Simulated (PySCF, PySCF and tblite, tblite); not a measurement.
# nido-2,3-C2B4H8 (F for H, site c on C) (C2H7B4F): a path driven as a shift of bonds, and NMR exchange, part 2 of 2

PySCF and tblite. Atoms count from 0.

## 9. Shieldings, start: PBE0/pcSseg-1 in acetonitrile

What the job is given:

```
{"job": {"kind": "nmr", "xc": "PBE0", "basis": "pcSseg-1", "solvent": "acetonitrile", "pop": false}, "charge": 0, "multiplicity": 1}
C     -0.836843    -1.112545    -0.072657
B     -1.143376     0.047762     0.856447
B      0.914033     0.428635    -0.988297
B      0.083730     1.299535     0.379889
B      0.599702    -0.313489     0.642088
C      0.179210    -0.897520    -1.026218
H     -1.187862    -2.128302     0.058464
H     -1.829531    -0.029350     1.800527
H      1.922503     0.633307    -1.543171
H      0.410543     2.283833     0.923495
H      1.341696    -0.895328     1.326369
F      0.632317    -1.989780    -1.707698
H     -1.242755     1.213796     0.292983
H      0.155957     1.458993    -0.964367
```

What it wrote:

```text
coarse grid: 11944 points
cycle   1  E = -279.2145449239  dE =  1.331e+00  |g| = 4.718e-01  |ddm| = 3.343e+00
cycle   2  E = -279.2034924655  dE =  1.105e-02  |g| = 5.684e-01  |ddm| = 8.250e-01
cycle   3  E = -279.2631967391  dE = -5.970e-02  |g| = 6.962e-02  |ddm| = 4.342e-01
cycle   4  E = -279.2641350600  dE = -9.383e-04  |g| = 2.834e-02  |ddm| = 7.700e-02
cycle   5  E = -279.2643325721  dE = -1.975e-04  |g| = 5.838e-03  |ddm| = 2.959e-02
cycle   6  E = -279.2643399294  dE = -7.357e-06  |g| = 2.338e-03  |ddm| = 6.674e-03
final grid: 116456 points
cycle   7  E = -279.3030317575  dE = -4.361e-05  |g| = 9.998e-03  |ddm| = 4.346e-02
cycle   8  E = -279.3030121213  dE =  1.964e-05  |g| = 1.451e-02  |ddm| = 2.117e-02
cycle   9  E = -279.3030558189  dE = -4.370e-05  |g| = 1.239e-03  |ddm| = 1.205e-02
cycle  10  E = -279.3030561263  dE = -3.074e-07  |g| = 1.872e-04  |ddm| = 1.145e-03
cycle  11  E = -279.3030561317  dE = -5.447e-09  |g| = 7.504e-05  |ddm| = 2.090e-04
cycle  12  E = -279.3030561332  dE = -1.469e-09  |g| = 1.997e-05  |ddm| = 7.827e-05
cycle  13  E = -279.3030561333  dE = -9.038e-11  |g| = 5.772e-06  |ddm| = 2.218e-05
converged SCF energy = -279.3030561333

GIAO shielding tensors (ppm)
atom      isotropic    diamagn.    paramagn.     s11        s22        s33       span
  0 C       67.226     260.172    -192.946      6.165     22.562    172.953    166.788
  1 B      112.018     197.360     -85.342     87.035    109.095    139.923     52.888
  2 B      115.823     198.267     -82.444     87.386    120.652    139.432     52.046
  3 B      110.129     200.146     -90.017     94.489    102.391    133.506     39.017
  4 B      156.969     203.548     -46.579    130.863    146.917    193.128     62.265
  5 C        9.725     257.501    -247.775    -56.828     17.881     68.124    124.952
  6 H       25.100      31.269      -6.169     21.824     24.689     28.786      6.961
  7 H       27.982      29.813      -1.831     24.461     26.306     33.178      8.717
  8 H       28.125      29.908      -1.783     24.601     26.507     33.265      8.664
  9 H       27.938      28.638      -0.700     23.949     25.862     34.002     10.052
 10 H       32.185      30.884       1.301     26.075     26.932     43.548     17.473
 11 F      281.755     473.688    -191.932    138.996    305.773    400.497    261.501
 12 H       34.605      30.515       4.090     29.160     33.853     40.802     11.641
 13 H       34.181      30.460       3.722     28.507     33.489     40.548     12.042
```

Wall time 24 s (1 thread of Arm Neoverse N1, shared host); peak memory 0.82 GiB.

Key values: HOMO -7.85 eV, LUMO -0.18 eV; dipole 1.96 D.

## 10. Shieldings, saddle of leg 1: PBE0/pcSseg-1 in acetonitrile

What the job is given:

```
{"job": {"kind": "nmr", "xc": "PBE0", "basis": "pcSseg-1", "solvent": "acetonitrile", "pop": false}, "charge": 0, "multiplicity": 1}
C     -0.677005    -0.883510     0.244491
B     -1.952787    -0.006102     0.421612
B      0.910168     0.631340    -1.016589
B      1.017953     1.155859     0.670884
B      0.837924    -0.414802     0.790749
C      0.202976    -0.691818    -0.891965
H     -0.912330    -1.943734     0.375609
H     -2.040764     0.817566     1.247760
H      1.651758     0.937964    -1.865725
H      1.478277     2.102587     1.174294
H      1.546348    -1.267382     1.177612
F      0.523269    -1.792558    -1.617213
H     -2.867399    -0.205805    -0.285037
H      0.281613     1.560395    -0.426482
```

What it wrote:

```text
coarse grid: 11944 points
cycle   1  E = -279.1034560118  dE =  9.615e-01  |g| = 4.839e-01  |ddm| = 3.297e+00
cycle   2  E = -279.0838359658  dE =  1.962e-02  |g| = 6.105e-01  |ddm| = 8.428e-01
cycle   3  E = -279.1555666067  dE = -7.173e-02  |g| = 7.972e-02  |ddm| = 4.619e-01
cycle   4  E = -279.1569401645  dE = -1.374e-03  |g| = 3.181e-02  |ddm| = 9.341e-02
cycle   5  E = -279.1572001796  dE = -2.600e-04  |g| = 8.650e-03  |ddm| = 3.619e-02
cycle   6  E = -279.1572190098  dE = -1.883e-05  |g| = 3.025e-03  |ddm| = 1.076e-02
cycle   7  E = -279.1572216586  dE = -2.649e-06  |g| = 3.050e-04  |ddm| = 3.146e-03
final grid: 116456 points
cycle   8  E = -279.1975841101  dE = -4.934e-05  |g| = 7.725e-03  |ddm| = 3.399e-02
cycle   9  E = -279.1975720041  dE =  1.211e-05  |g| = 1.135e-02  |ddm| = 1.660e-02
cycle  10  E = -279.1975994885  dE = -2.748e-05  |g| = 1.254e-03  |ddm| = 8.818e-03
cycle  11  E = -279.1975998522  dE = -3.637e-07  |g| = 2.148e-04  |ddm| = 1.295e-03
cycle  12  E = -279.1975998620  dE = -9.788e-09  |g| = 9.560e-05  |ddm| = 3.008e-04
cycle  13  E = -279.1975998642  dE = -2.219e-09  |g| = 2.971e-05  |ddm| = 1.204e-04
cycle  14  E = -279.1975998645  dE = -2.262e-10  |g| = 4.450e-06  |ddm| = 3.143e-05
converged SCF energy = -279.1975998645

GIAO shielding tensors (ppm)
atom      isotropic    diamagn.    paramagn.     s11        s22        s33       span
  0 C      105.494     257.930    -152.436     41.893    118.650    155.937    114.044
  1 B       11.221     191.350    -180.129    -47.895    -28.585    110.142    158.037
  2 B       90.224     199.785    -109.561     59.316     94.340    117.016     57.700
  3 B       21.019     200.762    -179.743    -98.856     48.967    112.946    211.802
  4 B      112.572     196.573     -84.001     60.152    119.958    157.607     97.456
  5 C       -1.332     256.316    -257.648   -101.557     10.228     87.334    188.891
  6 H       27.280      30.535      -3.255     22.493     26.384     32.961     10.468
  7 H       24.813      29.892      -5.079     18.728     26.271     29.439     10.711
  8 H       27.131      29.171      -2.040     25.529     26.565     29.298      3.769
  9 H       24.568      29.618      -5.049     18.939     25.857     28.910      9.971
 10 H       29.681      30.411      -0.730     26.549     28.676     33.819      7.270
 11 F      234.812     474.151    -239.339     77.942    243.603    382.892    304.950
 12 H       23.951      29.526      -5.575     17.792     26.015     28.045     10.254
 13 H       29.083      32.388      -3.305     16.269     33.415     37.566     21.297
```

Wall time 31 s (1 thread of Arm Neoverse N1, shared host); peak memory 0.82 GiB.

Key values: HOMO -7.26 eV, LUMO -2.35 eV; dipole 1.87 D.

Orbitals, density, ELF and potential are computed afterwards from the orbital file.

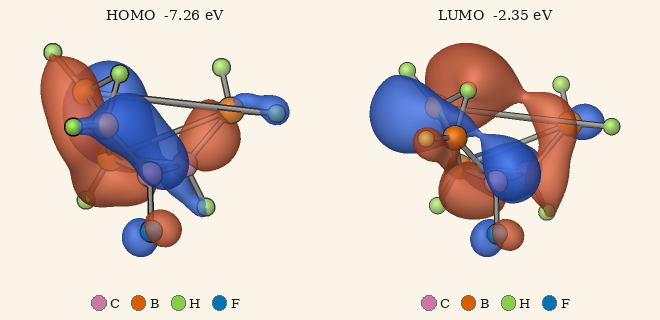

PBE0/pcSseg-1 orbitals near the gap, drawn at the value that encloses 70 % of each; the two colours are the two signs.

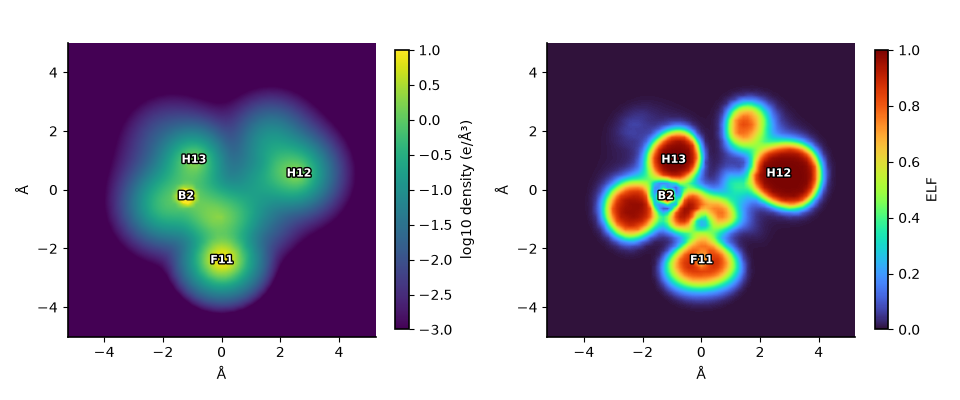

Density (left) and ELF (right) in a plane through or near 4 of the atoms.

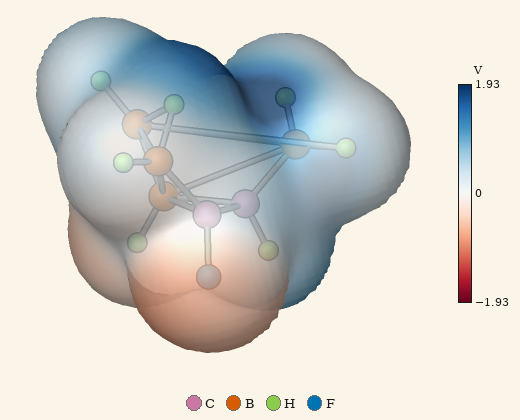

Electrostatic potential on the surface of density 0.002 e/bohr³; red is low, blue high. It runs from -0.75 V near F11 to 1.93 V near B1.

## 11. The path in numbers

What the job is given:

```
{"job": {"charge": 0, "mult": 1, "kind": "path", "motion": "shift", "what": "exchange of bridging and terminal hydrogen", "atoms": [12, 7, 1, 3], "drives": [{"terms": [["d", [12, 3], 1], ["d", [7, 3], -1]], "neg": true, "n": 14}], "study": "path", "level": {"kind": "nmr", "xc": "PBE0", "basis": "pcSseg-1", "solvent": "acetonitrile"}, "fields": [250, 270, 500], "first": 0, "seed": 500, "refine": {"xc": "B3LYP", "basis": "def2-SVP"}}, "charge": 0, "multiplicity": 1}
C     -0.836843    -1.112545    -0.072657
B     -1.143376     0.047762     0.856447
B      0.914033     0.428635    -0.988297
B      0.083730     1.299535     0.379889
B      0.599702    -0.313489     0.642088
C      0.179210    -0.897520    -1.026218
H     -1.187862    -2.128302     0.058464
H     -1.829531    -0.029350     1.800527
H      1.922503     0.633307    -1.543171
H      0.410543     2.283833     0.923495
H      1.341696    -0.895328     1.326369
F      0.632317    -1.989780    -1.707698
H     -1.242755     1.213796     0.292983
H      0.155957     1.458993    -0.964367
```

What it wrote:

```text
stationary points (kcal/mol above the start)
  n  kind          group   xTB      DFT    lowest mode
  0  minimum      C1       0.00     0.00     216.6
  1  saddle       C1      22.74    66.47    -275.1
  2  minimum      C1       0.00     0.00     216.8

GFN2-xTB energies: T/K, barrier G, reaction G (kcal/mol), k forward, k back (1/s)
 150.00    20.93    -0.00   2.02e-18   2.02e-18
 200.00    20.75    -0.00   1.77e-10   1.77e-10
 250.00    20.55    -0.00   1.14e-05   1.13e-05
 298.15    20.34    -0.00     0.0152     0.0152
 350.00    20.12    -0.00       4.01       4.01
 400.00    19.90    -0.00        224        224
 500.00    19.47    -0.00   6.46e+04   6.46e+04

PBE0/pcSseg-1 + D3(BJ), IEF-PCM acetonitrile energies: T/K, barrier G, reaction G (kcal/mol), k forward, k back (1/s)
 150.00    64.66    -0.00   3.93e-82   3.92e-82
 200.00    64.48    -0.00   2.91e-58   2.91e-58
 250.00    64.28    -0.00   6.73e-44   6.72e-44
 298.15    64.07    -0.00   1.35e-34   1.35e-34
 350.00    63.85    -0.00   1.99e-27   1.98e-27
 400.00    63.63    -0.00   2.88e-22   2.88e-22
 500.00    63.19    -0.00   4.98e-15   4.98e-15
```

Barriers by level (kcal/mol; entropies in cal/(mol K)). Zero-point and thermal terms come from xTB in every row. ΔG‡ leaves symmetry out; the rate counts equivalent paths (a factor of 2); effective ΔG‡, where given, is the barrier that would give that rate by Eyring's equation alone:

| level | ΔE‡ | with zero-point | ΔH‡ | ΔS‡ | ΔG‡ (298 K) | ΔE of reaction | k at 298 K (1/s) | effective ΔG‡ |
| --- | --- | --- | --- | --- | --- | --- | --- | --- |
| GFN2-xTB | 22.74 | 21.17 | 21.72 | 4.6 | 20.34 | 0.00 | 0.015 | 19.93 |
| PBE0/pcSseg-1 + D3(BJ), IEF-PCM acetonitrile | 66.47 | 64.90 | 65.45 | 4.6 | 64.07 | 0.00 | 1.4e-34 | 63.66 |

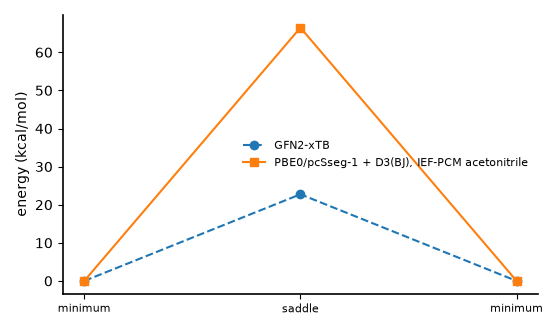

The xTB stationary points, at both levels.

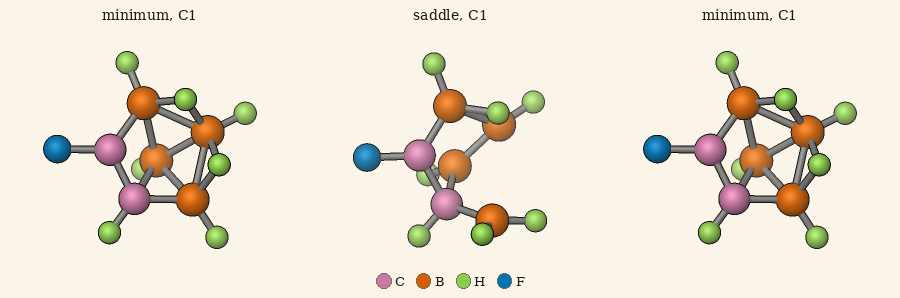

The stationary points in order.

Sites that the driver pairs across this motion, and where their lines would merge (no couplings; faster rotations or exchange between molecules can average them sooner):

| nucleus | sites: shielding (ppm) | proton frequency (MHz) | spread (Hz) | coalescence (K) | lines at 298 K |
| --- | --- | --- | --- | --- | --- |
| 1H | H7: 27.98; H12: 34.60 | 250 | 1656 | above 800 | 2 |
| 1H | H7: 27.98; H12: 34.60 | 270 | 1788 | above 800 | 2 |
| 1H | H7: 27.98; H12: 34.60 | 500 | 3312 | above 800 | 2 |

## 12. Outcome

The summary covers parts 1 to 2.

| quantity | value |
| --- | --- |
| barrier (PBE0/pcSseg-1 + D3(BJ), IEF-PCM acetonitrile) | ΔE‡ 66.5, ΔG‡(298 K) 64.1 kcal/mol |
| barrier (GFN2-xTB) | ΔE‡ 22.7 kcal/mol |
| rate at 298 K | 1.4e-34 s⁻¹ |
| end of the path | the start, renumbered or mirrored |
| stages that failed or stayed incomplete | 1 |

DFT puts the top 66.5 kcal/mol above the start (xTB: 22.7); the rate from the DFT barrier is 1.4e-34 s⁻¹ at 298 K. An error of 1.4 kcal/mol changes that rate tenfold. The DFT refinement failed, so xTB geometries stand.
